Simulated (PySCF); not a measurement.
# doublet [BHO2]+: levels of theory compared

Aim: a comparison of 6 runs (U-r2SCAN/def2-TZVPP, U-revPBE/def2-TZVPP, UB3LYP/def2-TZVPP, UBLYP/def2-TZVPP, UPBE/def2-TZVPP, USVWN5/def2-TZVPP) of doublet [BHO2]+. Input form: a Python script.

Program for the calculation: PySCF 2.14.0.

## 1. Starting point

[BHO2]+: 4 atoms, total charge +1, spin state doublet. As SMILES of the parent species, `O=BO`. The shape is that of a PBE0-D4/def2-TZVP optimisation. That shape belongs to the parent species and isn't relaxed for this state.

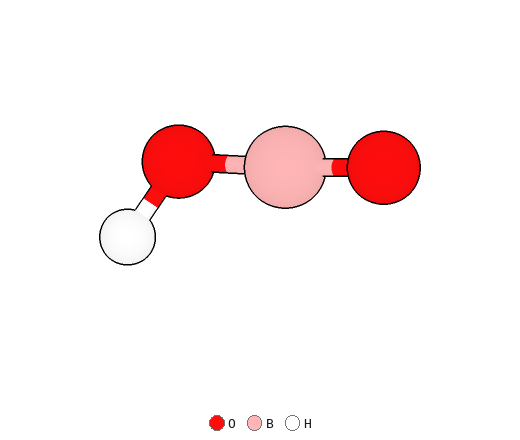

Viewed from a chosen angle; oxygen red, boron pink, hydrogen white.

## 2. The energy at U-r2SCAN/def2-TZVPP (run 1)

run.py reads:

```python
from pyscf import gto, dft

mol = gto.M(
    atom='''
O     -1.555100     0.523500     0.428500
B     -0.423900     0.132000     0.248600
O      0.816700    -0.302000     0.108600
H      1.162300    -0.353500    -0.785700
''',
    max_memory=1860,
    spin=1,
    charge=1,
    verbose=3,
    basis='def2-tzvpp',
)

mf = dft.UKS(mol)
mf.xc = 'r2scan'
mf.grids.level = 5
mf.conv_tol = 1e-10
mf.kernel()
if not mf.converged:
    mf = mf.newton().run(mf.mo_coeff, mf.mo_occ)

etot = mf.e_tot
print('E(%s) = %.9f' % ('R2SCAN', etot))
```

On the command line:

```bash
$ OMP_NUM_THREADS=1 python run.py
```

The log of the run:

```text
converged SCF energy = -175.527121907424  <S^2> = 0.76299831  2S+1 = 2.0129563
E(R2SCAN) = -175.527121907
```

Wall time 64 s (1 thread of Arm Neoverse V1, shared host); peak memory 0.6 GiB.

## 3. The energy at U-revPBE/def2-TZVPP (run 2)

input.xyz reads:

```xyz
4
BHO2
O     -1.555100     0.523500     0.428500
B     -0.423900     0.132000     0.248600
O      0.816700    -0.302000     0.108600
H      1.162300    -0.353500    -0.785700
```

calc.py reads:

```python
from pyscf import gto, dft

mol = gto.M(
    atom='input.xyz',
    verbose=3,
    spin=1,
    charge=1,
    basis='def2-tzvpp',
    max_memory=1860,
)

mf = dft.UKS(mol, xc='revpbe')
mf.conv_tol = 1e-10
mf.grids.level = 5
mf.kernel()
if not mf.converged:
    mf = mf.newton().run(mf.mo_coeff, mf.mo_occ)

etot = mf.e_tot
print(f'total energy: {etot:.8f} hartree')
```

On the command line:

```bash
$ OMP_NUM_THREADS=1 python calc.py
```

The log of the run:

```text
converged SCF energy = -175.56565226625  <S^2> = 0.75687331  2S+1 = 2.0068615
total energy: -175.56565227 hartree
```

Wall time 24 s (1 thread of Arm Neoverse V1, shared host); peak memory 0.54 GiB.

## 4. The energy at UB3LYP/def2-TZVPP (run 3)

start.xyz reads:

```xyz
4

O     -1.555100     0.523500     0.428500
B     -0.423900     0.132000     0.248600
O      0.816700    -0.302000     0.108600
H      1.162300    -0.353500    -0.785700
```

run.py reads:

```python
from pyscf import gto, dft

system = gto.Mole()
system.atom = 'start.xyz'
system.spin = 1
system.basis = 'def2-tzvpp'
system.verbose = 3
system.charge = 1
system.max_memory = 1860
system.build()

ks = dft.UKS(system, xc='b3lyp')
ks.conv_tol = 1e-10
ks.grids.level = 5
ks.kernel()
if not ks.converged:
    ks = ks.newton().run(ks.mo_coeff, ks.mo_occ)

etot = ks.e_tot
print('Final energy', etot)
```

On the command line:

```bash
$ OMP_NUM_THREADS=1 python run.py
```

The log of the run:

```text
converged SCF energy = -175.617787849183  <S^2> = 0.76183603  2S+1 = 2.0118012
Final energy -175.61778784918295
```

Wall time 27 s (1 thread of Arm Neoverse V1, shared host); peak memory 0.54 GiB.

Runs 4 to 5 aren't shown in full; the table further down has their settings and results.

## 5. A single-point energy at USVWN5/def2-TZVPP (run 6)

calc.py reads:

```python
from pyscf import gto, dft

system = gto.Mole()
system.atom = [
    ('O', (-1.555100, 0.523500, 0.428500)),
    ('B', (-0.423900, 0.132000, 0.248600)),
    ('O', (0.816700, -0.302000, 0.108600)),
    ('H', (1.162300, -0.353500, -0.785700)),
]
system.max_memory = 1860
system.spin = 1
system.verbose = 4
system.charge = 1
system.basis = 'def2-tzvpp'
system.build()

mf = dft.UKS(system)
mf.xc = 'svwn'
mf.grids.level = 5
mf.conv_tol = 1e-10
mf.kernel()
if not mf.converged:
    mf = mf.newton().run(mf.mo_coeff, mf.mo_occ)

energy = mf.e_tot
print('Final energy', energy)
```

On the command line:

```bash
$ OMP_NUM_THREADS=1 python calc.py
```

The log of the run:

```text
PySCF version 2.14.0

[INPUT] num. atoms = 4
[INPUT] num. electrons = 21
[INPUT] charge = 1
[INPUT] spin (= nelec alpha-beta = 2S) = 1
[INPUT] symmetry False subgroup None
[INPUT] Mole.unit = angstrom
[INPUT] Symbol           X                Y                Z      unit          X                Y                Z       unit  Magmom
[INPUT]  1 O     -1.555100000000   0.523500000000   0.428500000000 AA   -2.938713096311   0.989271626210   0.809747644376 Bohr   0.0
[INPUT]  2 B     -0.423900000000   0.132000000000   0.248600000000 AA   -0.801054904203   0.249443848443   0.469785914567 Bohr   0.0
[INPUT]  3 O      0.816700000000  -0.302000000000   0.108600000000 AA    1.543339325932  -0.570697289619   0.205224257128 Bohr   0.0
[INPUT]  4 H      1.162300000000  -0.353500000000  -0.785700000000 AA    2.196428674582  -0.668018185034  -1.484757816071 Bohr   0.0

nuclear repulsion = 54.0055766008979
number of shells = 39
number of NR pGTOs = 154
number of NR cGTOs = 107
basis = def2-tzvpp
ecp = {}

[... 89 lines left out ...]
converged SCF energy = -174.262077176155  <S^2> = 0.75449104  2S+1 = 2.004486
Final energy -174.26207717615532
```

It took 18 s on 1 thread of Arm Neoverse V1, shared host; peak memory 0.36 GiB.

## 6. The series

| run | level | energy (Eh) | HOMO energy (eV) | LUMO energy (eV) | ⟨S²⟩ | wall time |
| --- | --- | --- | --- | --- | --- | --- |
| 1 | U-r2SCAN/def2-TZVPP | -175.527122 | -17.84 | -15.99 | 0.763 | 64 s |
| 2 | U-revPBE/def2-TZVPP | -175.565652 | -17.28 | -16.33 | 0.757 | 24 s |
| 3 | UB3LYP/def2-TZVPP | -175.617788 | -18.97 | -15.48 | 0.762 | 27 s |
| 4 | UBLYP/def2-TZVPP | -175.599154 | -17.23 | -16.36 | 0.756 | 24 s |
| 5 | UPBE/def2-TZVPP | -175.421664 | -17.34 | -16.45 | 0.756 | 24 s |
| 6 | USVWN5/def2-TZVPP | -174.262077 | -17.43 | -16.97 | 0.754 | 18 s |

## 7. Outcome

```
                                 quantity          value
                      run 6: total energy  -174.26208 Eh
run 6: HOMO energy (highest over α and β)      -17.43 eV
 run 6: LUMO energy (lowest over α and β)      -16.97 eV
                              run 6: ⟨S²⟩          0.754
```

Totals of different functionals can't be ranked against each other. All runs together took 3 min, the longest 64 s.
